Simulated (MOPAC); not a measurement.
**Geometry relaxation, with input and output: BSiH₂ClOF₂ (part 1 of 3)**

BSiH₂ClOF₂, SMILES OB[Si](F)(F)Cl, computed with PM7, closed shell, dispersion built in, COSMO solvent methanol (MOPAC 23.2.5).

The atoms were displaced at random from an optimised geometry.

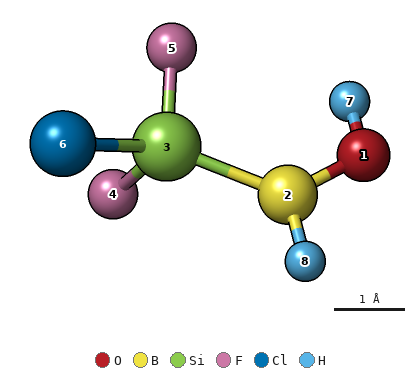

**Figure 1.** The starting structure (ball-and-stick view, seen at a tilt; atoms are numbered from 1 in the order of the input). Bond lengths as drawn: B–H 1.20 Å, B–O 1.32 Å, B–Si 1.90 Å, Cl–Si 2.04 Å, F–Si 1.55 to 1.68 Å and H–O 1.01 Å.

Input (job.mop):
```
LBFGS GNORM=0.01 EPS=32.6 CYCLES=300 PM7 AUX(PRECISION=9) THREADS=1
BClF2H2OSi charge 0
OB[Si](F)(F)Cl
O      1.377144 1    -0.929676 1     1.071534 1
B      0.108023 1    -0.735002 1     0.774840 1
Si    -0.532205 1     0.529996 1    -0.489729 1
F     -0.800857 1    -0.187377 1    -1.986178 1
F      0.639277 1     1.432022 1    -0.964670 1
Cl    -2.156738 1     1.755940 1    -0.321811 1
H      1.991832 1    -0.439179 1     0.442818 1
H     -0.611960 1    -1.377602 1     1.488523 1
```

Launch command:
```bash
mopac job.mop
```

What the program printed:
```
MOPAC v23.2.5
PM7 CALCULATION RESULTS

 *  PM7        - The PM7 Hamiltonian to be used
 *  EPS=32.6   - USE COSMO IMPLICIT SOLVATION MODEL
 *  LBFGS      - USE THE LBFGS GEOMETRY OPTIMIZER
 *  THREADS=1  - MULTI-THREADING NOT USED
 *  CYCLES=    - DO A MAXIMUM OF 300 STEPS
 *  GNORM      - EXIT WHEN GRADIENT NORM DROPS BELOW 0.010
 *  AUX        - OUTPUT AUXILIARY INFORMATION
LBFGS GNORM=0.01 EPS=32.6 CYCLES=300 PM7 AUX(PRECISION=9) THREADS=1
 BClF2H2OSi charge 0
 OB[Si](F)(F)Cl
   ATOM   CHEMICAL          X               Y               Z
  NUMBER   SYMBOL      (ANGSTROMS)     (ANGSTROMS)     (ANGSTROMS)

     1       O          1.37714400  *  -0.92967600  *   1.07153400  *
     2       B          0.10802300  *  -0.73500200  *   0.77484000  *
     3      Si         -0.53220500  *   0.52999600  *  -0.48972900  *
     4       F         -0.80085700  *  -0.18737700  *  -1.98617800  *
     5       F          0.63927700  *   1.43202200  *  -0.96467000  *
     6      Cl         -2.15673800  *   1.75594000  *  -0.32181100  *
     7       H          1.99183200  *  -0.43917900  *   0.44281800  *
     8       H         -0.61196000  *  -1.37760200  *   1.48852300  *

          CARTESIAN COORDINATES

    NO.       ATOM           X           Y           Z

     1         O          1.3771     -0.9297      1.0715
     2         B          0.1080     -0.7350      0.7748
     3        Si         -0.5322      0.5300     -0.4897
     4         F         -0.8009     -0.1874     -1.9862
     5         F          0.6393      1.4320     -0.9647
     6        Cl         -2.1567      1.7559     -0.3218
     7         H          1.9918     -0.4392      0.4428
     8         H         -0.6120     -1.3776      1.4885

           Empirical Formula: H2 O B Si F2 Cl  =     8 atoms

      MOLECULAR POINT GROUP   :   C1

      RHF CALCULATION, NO. OF DOUBLY OCCUPIED LEVELS = 18

          Geometry optimization using L-BFGS
 CYCLE:     1 TIME:   0.008 TIME LEFT:  2.00D  GRAD.:   164.187 HEAT: -283.3572
 CYCLE:     2 TIME:   0.000 TIME LEFT:  2.00D  GRAD.:   162.300 HEAT: -283.6258
 CYCLE:     3 TIME:   0.000 TIME LEFT:  2.00D  GRAD.:    65.430 HEAT: -294.8403
 CYCLE:     4 TIME:   0.008 TIME LEFT:  2.00D  GRAD.:   162.506 HEAT: -283.6301
 CYCLE:     5 TIME:   0.000 TIME LEFT:  2.00D  GRAD.:    65.729 HEAT: -294.8318
 CYCLE:     6 TIME:   0.008 TIME LEFT:  2.00D  GRAD.:    25.582 HEAT: -296.2170
 CYCLE:     7 TIME:   0.000 TIME LEFT:  2.00D  GRAD.:    21.747 HEAT: -296.7691
 CYCLE:     8 TIME:   0.008 TIME LEFT:  2.00D  GRAD.:    16.550 HEAT: -297.7563
 CYCLE:     9 TIME:   0.000 TIME LEFT:  2.00D  GRAD.:    20.592 HEAT: -298.0713
 CYCLE:    10 TIME:   0.008 TIME LEFT:  2.00D  GRAD.:    11.889 HEAT: -298.3252
 CYCLE:    11 TIME:   0.000 TIME LEFT:  2.00D  GRAD.:    10.966 HEAT: -298.6451
 CYCLE:    12 TIME:   0.008 TIME LEFT:  2.00D  GRAD.:    12.171 HEAT: -298.9756
 CYCLE:    13 TIME:   0.000 TIME LEFT:  2.00D  GRAD.:    18.799 HEAT: -299.3899
 CYCLE:    14 TIME:   0.008 TIME LEFT:  2.00D  GRAD.:    25.029 HEAT: -299.5753
 CYCLE:    15 TIME:   0.000 TIME LEFT:  2.00D  GRAD.:     7.045 HEAT: -299.8100
 CYCLE:    16 TIME:   0.008 TIME LEFT:  2.00D  GRAD.:     5.889 HEAT: -299.8529
 CYCLE:    17 TIME:   0.000 TIME LEFT:  2.00D  GRAD.:     7.275 HEAT: -299.9761
 CYCLE:    18 TIME:   0.008 TIME LEFT:  2.00D  GRAD.:     8.959 HEAT: -300.0446
 CYCLE:    19 TIME:   0.000 TIME LEFT:  2.00D  GRAD.:     3.423 HEAT: -300.0625
 CYCLE:    20 TIME:   0.008 TIME LEFT:  2.00D  GRAD.:     2.519 HEAT: -300.0676
 CYCLE:    21 TIME:   0.008 TIME LEFT:  2.00D  GRAD.:     2.319 HEAT: -300.0692
 CYCLE:    22 TIME:   0.000 TIME LEFT:  2.00D  GRAD.:     1.549 HEAT: -300.0815
 CYCLE:    23 TIME:   0.008 TIME LEFT:  2.00D  GRAD.:     1.177 HEAT: -300.1085
 CYCLE:    24 TIME:   0.000 TIME LEFT:  2.00D  GRAD.:     2.039 HEAT: -300.1131
 CYCLE:    25 TIME:   0.008 TIME LEFT:  2.00D  GRAD.:     0.979 HEAT: -300.1147
 CYCLE:    26 TIME:   0.000 TIME LEFT:  2.00D  GRAD.:     0.642 HEAT: -300.1183
 CYCLE:    27 TIME:   0.008 TIME LEFT:  2.00D  GRAD.:     0.751 HEAT: -300.1137
 CYCLE:    28 TIME:   0.000 TIME LEFT:  2.00D  GRAD.:     1.169 HEAT: -300.1072
 CYCLE:    29 TIME:   0.008 TIME LEFT:  2.00D  GRAD.:     0.689 HEAT: -300.1073
 CYCLE:    30 TIME:   0.000 TIME LEFT:  2.00D  GRAD.:     0.774 HEAT: -300.1096
 CYCLE:    31 TIME:   0.008 TIME LEFT:  2.00D  GRAD.:     1.189 HEAT: -300.1124
 CYCLE:    32 TIME:   0.000 TIME LEFT:  2.00D  GRAD.:     1.462 HEAT: -300.1180
 CYCLE:    33 TIME:   0.008 TIME LEFT:  2.00D  GRAD.:     1.784 HEAT: -300.1172
 CYCLE:    34 TIME:   0.000 TIME LEFT:  2.00D  GRAD.:     2.143 HEAT: -300.1258
 CYCLE:    35 TIME:   0.008 TIME LEFT:  2.00D  GRAD.:     2.373 HEAT: -300.1252
 CYCLE:    36 TIME:   0.000 TIME LEFT:  2.00D  GRAD.:     2.836 HEAT: -300.1319
 CYCLE:    37 TIME:   0.000 TIME LEFT:  2.00D  GRAD.:     3.398 HEAT: -300.1291
 CYCLE:    38 TIME:   0.008 TIME LEFT:  2.00D  GRAD.:     3.882 HEAT: -300.1224
 CYCLE:    39 TIME:   0.008 TIME LEFT:  2.00D  GRAD.:     4.433 HEAT: -300.1090
 CYCLE:    40 TIME:   0.000 TIME LEFT:  2.00D  GRAD.:     5.425 HEAT: -300.0784
 CYCLE:    41 TIME:   0.008 TIME LEFT:  2.00D  GRAD.:     6.383 HEAT: -300.0749
 CYCLE:    42 TIME:   0.000 TIME LEFT:  2.00D  GRAD.:     6.363 HEAT: -300.0746
 CYCLE:    43 TIME:   0.008 TIME LEFT:  2.00D  GRAD.:     6.782 HEAT: -300.0763
 CYCLE:    44 TIME:   0.008 TIME LEFT:  2.00D  GRAD.:     6.819 HEAT: -300.1017
 CYCLE:    45 TIME:   0.000 TIME LEFT:  2.00D  GRAD.:     7.628 HEAT: -300.0892
 CYCLE:    46 TIME:   0.008 TIME LEFT:  2.00D  GRAD.:     9.025 HEAT: -300.0840
 CYCLE:    47 TIME:   0.000 TIME LEFT:  2.00D  GRAD.:     9.838 HEAT: -300.1142
 CYCLE:    48 TIME:   0.008 TIME LEFT:  2.00D  GRAD.:    22.267 HEAT: -300.0337
 CYCLE:    49 TIME:   0.008 TIME LEFT:  2.00D  GRAD.:    99.762 HEAT: -296.8153
 CYCLE:    50 TIME:   0.000 TIME LEFT:  2.00D  GRAD.:    31.810 HEAT: -299.6149
 CYCLE:    51 TIME:   0.000 TIME LEFT:  2.00D  GRAD.:    20.097 HEAT: -300.0374
 CYCLE:    52 TIME:   0.008 TIME LEFT:  2.00D  GRAD.:    17.270 HEAT: -300.1197
 CYCLE:    53 TIME:   0.000 TIME LEFT:  2.00D  GRAD.:    18.016 HEAT: -300.0988
 CYCLE:    54 TIME:   0.008 TIME LEFT:  2.00D  GRAD.:    48.498 HEAT: -299.0011
 CYCLE:    55 TIME:   0.000 TIME LEFT:  2.00D  GRAD.:    82.197 HEAT: -295.2665
 CYCLE:    56 TIME:   0.008 TIME LEFT:  2.00D  GRAD.:   124.062 HEAT: -292.9274
 CYCLE:    57 TIME:   0.000 TIME LEFT:  2.00D  GRAD.:   163.504 HEAT: -277.1563
 CYCLE:    58 TIME:   0.008 TIME LEFT:  2.00D  GRAD.:   154.662 HEAT: -289.1274
 CYCLE:    59 TIME:   0.008 TIME LEFT:  2.00D  GRAD.:   123.723 HEAT: -292.8447
 CYCLE:    60 TIME:   0.000 TIME LEFT:  2.00D  GRAD.:   171.713 HEAT: -284.4232
 CYCLE:    61 TIME:   0.008 TIME LEFT:  2.00D  GRAD.:   298.445 HEAT: -258.2696
 CYCLE:    62 TIME:   0.000 TIME LEFT:  2.00D  GRAD.:   291.983 HEAT: -227.2967
 CYCLE:    63 TIME:   0.008 TIME LEFT:  2.00D  GRAD.:   272.648 HEAT: -258.6067
 CYCLE:    64 TIME:   0.000 TIME LEFT:  2.00D  GRAD.:   263.435 HEAT: -273.5550
 CYCLE:    65 TIME:   0.008 TIME LEFT:  2.00D  GRAD.:   487.874 HEAT: -214.0598
 CYCLE:    66 TIME:   0.000 TIME LEFT:  2.00D  GRAD.:   361.432 HEAT: -184.6259

           HEAT OF FORMATION IS ESSENTIALLY STATIONARY

          CURRENT BEST VALUE OF HEAT OF FORMATION =   -300.132289

 LBFGS GNORM=0.01 EPS=32.6 CYCLES=300 PM7 AUX(PRECISION=9) THREADS=1
 BClF2H2OSi charge 0
 OB[Si](F)(F)Cl
  O     1.38842930 +1  -1.01258148 +1   1.14188519 +1
  B     0.13499513 +1  -0.68115559 +1   0.73176406 +1
 Si    -0.51211625 +1   0.59530394 +1  -0.71090929 +1
  F    -0.92000685 +1  -0.22576196 +1  -1.98306420 +1
  F     0.58336375 +1   1.61756607 +1  -1.16980501 +1
 Cl    -2.11424417 +1   1.62942507 +1  -0.07036894 +1
  H     2.20278886 +1  -0.63366542 +1   0.76883045 +1
  H    -0.74869267 +1  -1.24000809 +1   1.30699444 +1

 -------------------------------------------------------------------------------
 LBFGS GNORM=0.01 EPS=32.6 CYCLES=300 PM7 AUX(PRECISION=9) THREADS=1
 BClF2H2OSi charge 0
 OB[Si](F)(F)Cl

     HERBERTS TEST WAS SATISFIED IN BFGS
     SCF FIELD WAS ACHIEVED

                              PM7 CALCULATION

          FINAL HEAT OF FORMATION =       -300.13229 KCAL/MOL =   -1255.75350 KJ/MOL
          VAN DER WAALS AREA      =        133.11 SQUARE ANGSTROMS

          DIELECTRIC ENERGY       =         -0.31013 EV
          COSMO AREA              =        133.11 SQUARE ANGSTROMS
          COSMO VOLUME            =        123.22 CUBIC ANGSTROMS

          GRADIENT NORM           =          2.83571          =       1.00258 PER ATOM
          IONIZATION POTENTIAL    =         10.586775 EV
          HOMO LUMO ENERGIES (EV) =        -10.587 -1.016
          NO. OF FILLED LEVELS    =         18
          MOLECULAR WEIGHT        =        130.3605         POINT GROUP:  C1

          MOLECULAR DIMENSIONS (Angstroms)

            Atom       Atom       Distance
            H     7   Cl     6     4.94597
            H     8    F     5     3.96930
            H     7    F     4     2.41654

          SCF CALCULATIONS        =         69

          WALL-CLOCK TIME         =      0.289 SECONDS
          COMPUTATION TIME        =      0.272 SECONDS

       FINAL  POINT  AND  DERIVATIVES

   PARAMETER     ATOM    TYPE            VALUE        GRADIENT
      1          1  O    CARTESIAN X     1.388429     -0.496937  KCAL/ANGSTROM
      2          1  O    CARTESIAN Y    -1.012581     -0.721846  KCAL/ANGSTROM
      3          1  O    CARTESIAN Z     1.141885      0.199891  KCAL/ANGSTROM
      4          2  B    CARTESIAN X     0.134995     -0.840427  KCAL/ANGSTROM
      5          2  B    CARTESIAN Y    -0.681156      0.401910  KCAL/ANGSTROM
      6          2  B    CARTESIAN Z     0.731764     -0.058566  KCAL/ANGSTROM
      7          3 Si    CARTESIAN X    -0.512116      1.060031  KCAL/ANGSTROM
      8          3 Si    CARTESIAN Y     0.595304      0.259172  KCAL/ANGSTROM
      9          3 Si    CARTESIAN Z    -0.710909      0.324649  KCAL/ANGSTROM
     10          4  F    CARTESIAN X    -0.920007     -0.366698  KCAL/ANGSTROM
     11          4  F    CARTESIAN Y    -0.225762     -1.106006  KCAL/ANGSTROM
     12          4  F    CARTESIAN Z    -1.983064     -0.834994  KCAL/ANGSTROM
     13          5  F    CARTESIAN X     0.583364      0.543276  KCAL/ANGSTROM
     14          5  F    CARTESIAN Y     1.617566      0.089535  KCAL/ANGSTROM
     15          5  F    CARTESIAN Z    -1.169805      0.387837  KCAL/ANGSTROM
     16          6 Cl    CARTESIAN X    -2.114244     -0.804441  KCAL/ANGSTROM
     17          6 Cl    CARTESIAN Y     1.629425     -0.160109  KCAL/ANGSTROM
     18          6 Cl    CARTESIAN Z    -0.070369      0.657435  KCAL/ANGSTROM
     19          7  H    CARTESIAN X     2.202789      0.516292  KCAL/ANGSTROM
     20          7  H    CARTESIAN Y    -0.633665      0.624515  KCAL/ANGSTROM
     21          7  H    CARTESIAN Z     0.768830     -0.479989  KCAL/ANGSTROM
     22          8  H    CARTESIAN X    -0.748693      0.388901  KCAL/ANGSTROM
     23          8  H    CARTESIAN Y    -1.240008      0.612827  KCAL/ANGSTROM
     24          8  H    CARTESIAN Z     1.306994     -0.196264  KCAL/ANGSTROM

   ATOM   CHEMICAL          X               Y               Z
  NUMBER   SYMBOL      (ANGSTROMS)     (ANGSTROMS)     (ANGSTROMS)

     1       O          1.38842930  *  -1.01258148  *   1.14188519  *
     2       B          0.13499513  *  -0.68115559  *   0.73176406  *
     3      Si         -0.51211625  *   0.59530394  *  -0.71090929  *
     4       F         -0.92000685  *  -0.22576196  *  -1.98306420  *
     5       F          0.58336375  *   1.61756607  *  -1.16980501  *
     6      Cl         -2.11424417  *   1.62942507  *  -0.07036894  *
     7       H          2.20278886  *  -0.63366542  *   0.76883045  *
     8       H         -0.74869267  *  -1.24000809  *   1.30699444  *

                             CARTESIAN COORDINATES

   1    O        1.388429296    -1.012581475     1.141885191
   2    B        0.134995132    -0.681155587     0.731764063
   3   Si       -0.512116248     0.595303944    -0.710909288
   4    F       -0.920006846    -0.225761962    -1.983064201
   5    F        0.583363746     1.617566070    -1.169805014
   6   Cl       -2.114244172     1.629425071    -0.070368944
   7    H        2.202788865    -0.633665415     0.768830449
   8    H       -0.748692672    -1.240008090     1.306994443

           Empirical Formula: H2 O B Si F2 Cl  =     8 atoms

      MOLECULAR POINT GROUP   :   C1

                  EIGENVALUES
 -41.30261 -41.08872 -29.59903 -26.20343 -18.91769 -17.52200 -17.21545 -17.06056
 -16.80741 -16.31958 -15.38015 -15.13217 -14.31864 -13.57170 -13.45021 -12.19079
 -12.10278 -10.58678  -1.01612  -0.55430   0.01480   0.25241   2.44607   3.54003
   4.63186   6.13644  21.86912  21.91215  21.98372  22.69132  23.34701  69.32615
  69.42386  69.45080  69.78520  69.78859

              NET ATOMIC CHARGES AND DIPOLE CONTRIBUTIONS

  ATOM NO.   TYPE          CHARGE      No. of ELECS.   s-Pop       p-Pop       d-Pop
    1          O          -0.568986        6.5690     1.74403     4.82495
    2          B           0.362367        2.6376     0.74272     1.89491
    3         Si           0.490889        3.5091     0.82320     2.39298     0.29292
    4          F          -0.318604        7.3186     1.91945     5.39916
    5          F          -0.319379        7.3194     1.91911     5.40027
    6         Cl          -0.146729        7.1467     1.97828     5.16476     0.00369
    7          H           0.393555        0.6064     0.60644
    8          H           0.106887        0.8931     0.89311
 DIPOLE           X         Y         Z       TOTAL
 POINT-CHG.     1.016    -2.133     3.480     4.206
 HYBRID         0.784     1.083    -1.921     2.340
 SUM            1.800    -1.050     1.559     2.603

          ATOMIC ORBITAL ELECTRON POPULATIONS

     Atom    s        px        py        pz      x^2-y^2     xz        z^2       yz        xy
    1  O   1.74403   1.39212   1.71654   1.71629
    2  B   0.74272   0.75650   0.54474   0.59368
    3 Si   0.82320   0.74031   0.81199   0.84068   0.05677   0.05712   0.05179   0.06765   0.05959
    4  F   1.91945   1.90096   1.83846   1.65974
    5  F   1.91911   1.74762   1.75825   1.89439
    6 Cl   1.97828   1.51767   1.76072   1.88637   0.00079   0.00084   0.00041   0.00067   0.00098
    7  H   0.60644
    8  H   0.89311

 *                    *
 * JOB ENDED NORMALLY *
 *                    *

 TOTAL JOB TIME:             0.30 SECONDS

 == MOPAC DONE ==
```

Trajectory as extended XYZ (Å, eV, eV/Å), 66 frames, from step=0 to step=65:
```
8
Properties=species:S:1:pos:R:3:forces:R:3 step=0 energy=-12.28753
O     1.3771   -0.9297    1.0715    2.4879   0.0924  -0.3712
B     0.1080   -0.7350    0.7748   -1.9748  -1.0555   1.4534
Si   -0.5322    0.5300   -0.4897   -2.2991   0.4820  -4.6371
F    -0.8009   -0.1874   -1.9862    0.2736   0.8680   2.6198
F     0.6393    1.4320   -0.9647    0.5658   0.5644   0.1051
Cl   -2.1567    1.7559   -0.3218    0.5259  -0.5284   0.2647
H     1.9918   -0.4392    0.4428    0.6999  -0.4528   0.6747
H    -0.6120   -1.3776    1.4885   -0.2792   0.0300  -0.1094
8
Properties=species:S:1:pos:R:3:forces:R:3 step=1 energy=-12.29918
O     1.3777   -0.9297    1.0714    2.4470   0.0935  -0.3722
B     0.1076   -0.7352    0.7752   -1.9390  -1.0409   1.4394
Si   -0.5327    0.5301   -0.4908   -2.2722   0.4758  -4.5932
F    -0.8008   -0.1872   -1.9856    0.2679   0.8558   2.5905
F     0.6394    1.4322   -0.9646    0.5615   0.5613   0.1060
Cl   -2.1566    1.7558   -0.3217    0.5179  -0.5221   0.2642
H     1.9920   -0.4393    0.4430    0.7004  -0.4480   0.6683
H    -0.6120   -1.3776    1.4885   -0.2835   0.0246  -0.1029
8
Properties=species:S:1:pos:R:3:forces:R:3 step=2 energy=-12.78548
O     1.4122   -0.9243    1.0550    0.3150  -0.0187  -0.1401
B     0.0855   -0.7543    0.8108   -0.4290   0.2043  -0.0032
Si   -0.5818    0.5396   -0.6062    0.4441   1.0494   1.0621
F    -0.7988   -0.1718   -1.9274   -0.4517  -1.1815  -1.6974
F     0.6551    1.4498   -0.9590   -0.0116   0.1748   0.1540
Cl   -2.1483    1.7448   -0.3119   -0.1477   0.0287   0.2491
H     2.0207   -0.4497    0.4597    0.6473  -0.1026   0.2067
H    -0.6300   -1.3850    1.4943   -0.3663  -0.1544   0.1689
8
Properties=species:S:1:pos:R:3:forces:R:3 step=3 energy=-12.29937
O     1.3777   -0.9297    1.0714    2.4480   0.0955  -0.3755
B     0.1076   -0.7352    0.7752   -1.9392  -1.0436   1.4440
Si   -0.5327    0.5301   -0.4908   -2.2741   0.4768  -4.6005
F    -0.8008   -0.1872   -1.9856    0.2688   0.8565   2.5937
F     0.6394    1.4322   -0.9646    0.5617   0.5616   0.1076
Cl   -2.1566    1.7558   -0.3217    0.5182  -0.5223   0.2648
H     1.9920   -0.4393    0.4430    0.7000  -0.4491   0.6697
H    -0.6120   -1.3776    1.4885   -0.2835   0.0246  -0.1037
8
Properties=species:S:1:pos:R:3:forces:R:3 step=4 energy=-12.78511
O     1.4122   -0.9243    1.0549    0.3144  -0.0200  -0.1383
B     0.0855   -0.7544    0.8109   -0.4298   0.2071  -0.0068
Si   -0.5819    0.5396   -0.6064    0.4462   1.0519   1.0729
F    -0.7988   -0.1718   -1.9274   -0.4531  -1.1861  -1.7059
F     0.6552    1.4498   -0.9589   -0.0114   0.1749   0.1537
Cl   -2.1483    1.7448   -0.3118   -0.1478   0.0288   0.2493
H     2.0207   -0.4497    0.4597    0.6481  -0.1015   0.2053
H    -0.6300   -1.3850    1.4943   -0.3668  -0.1550   0.1698
8
Properties=species:S:1:pos:R:3:forces:R:3 step=5 energy=-12.84519
O     1.4201   -0.9247    1.0533   -0.2359  -0.0185  -0.1494
B     0.0762   -0.7525    0.8117    0.1796   0.1615   0.0689
Si   -0.5773    0.5553   -0.5934    0.0230   0.0374  -0.4272
F    -0.8048   -0.1880   -1.9501   -0.1798  -0.3023  -0.1387
F     0.6552    1.4524   -0.9569    0.1494   0.2883   0.0902
Cl   -2.1498    1.7448   -0.3083   -0.1811   0.0579   0.2364
H     2.0296   -0.4515    0.4630    0.5949  -0.0705   0.1565
H    -0.6346   -1.3866    1.4961   -0.3502  -0.1537   0.1632
8
Properties=species:S:1:pos:R:3:forces:R:3 step=6 energy=-12.86913
O     1.4214   -0.9248    1.0495   -0.3013  -0.0059  -0.1489
B     0.0744   -0.7507    0.8151    0.2036   0.1658   0.0254
Si   -0.5785    0.5615   -0.6027    0.0830  -0.1358  -0.4038
F    -0.8093   -0.1968   -1.9559   -0.1417  -0.1777   0.0061
F     0.6584    1.4586   -0.9545    0.0922   0.2469   0.0674
Cl   -2.1525    1.7450   -0.3031   -0.1709   0.0553   0.2073
H     2.0431   -0.4537    0.4675    0.4654  -0.0900   0.1774
H    -0.6424   -1.3899    1.4994   -0.2302  -0.0587   0.0691
8
Properties=species:S:1:pos:R:3:forces:R:3 step=7 energy=-12.91193
O     1.4123   -0.9240    1.0298   -0.0719  -0.0212  -0.0128
B     0.0707   -0.7363    0.8223    0.1167   0.0926  -0.1435
Si   -0.5674    0.5644   -0.6368   -0.3163  -0.0399  -0.1602
F    -0.8292   -0.2279   -1.9716   -0.0275   0.0972   0.2383
F     0.6643    1.4852   -0.9457   -0.0406   0.1179  -0.0360
Cl   -2.1676    1.7471   -0.2786    0.2777  -0.2630   0.0204
H     2.0947   -0.4695    0.4957    0.0326  -0.1475   0.2107
H    -0.6633   -1.3898    1.5003    0.0293   0.1641  -0.1169
8
Properties=species:S:1:pos:R:3:forces:R:3 step=8 energy=-12.92559
O     1.4061   -0.9251    1.0217    0.0735  -0.0759   0.0817
B     0.0751   -0.7241    0.8147   -0.1560   0.0080  -0.1125
Si   -0.5814    0.5702   -0.6494    0.5044  -0.1423  -0.1600
F    -0.8405   -0.2396   -1.9732   -0.0071   0.1287   0.1956
F     0.6631    1.5023   -0.9443   -0.3751  -0.1485  -0.0201
Cl   -2.1547    1.7304   -0.2681   -0.1699   0.0589   0.0970
H     2.1172   -0.4849    0.5198   -0.0260  -0.1021   0.1448
H    -0.6704   -1.3801    1.4941    0.1561   0.2733  -0.2266
8
Properties=species:S:1:pos:R:3:forces:R:3 step=9 energy=-12.93660
O     1.4046   -0.9272    1.0204    0.0199  -0.0885   0.1177
B     0.0740   -0.7189    0.8092   -0.0065   0.0008  -0.1201
Si   -0.5751    0.5693   -0.6564    0.1903  -0.1667   0.0624
F    -0.8451   -0.2418   -1.9707   -0.0207   0.0496   0.0371
F     0.6547    1.5055   -0.9441   -0.1081   0.0320  -0.1042
Cl   -2.1540    1.7257   -0.2620   -0.1300   0.0263   0.0794
H     2.1253   -0.4927    0.5316   -0.0344  -0.0782   0.1074
H    -0.6700   -1.3709    1.4873    0.0895   0.2247  -0.1797
```

Hardware used: one thread of Intel Xeon 6975P-C (Granite Rapids). The host was shared with other jobs.
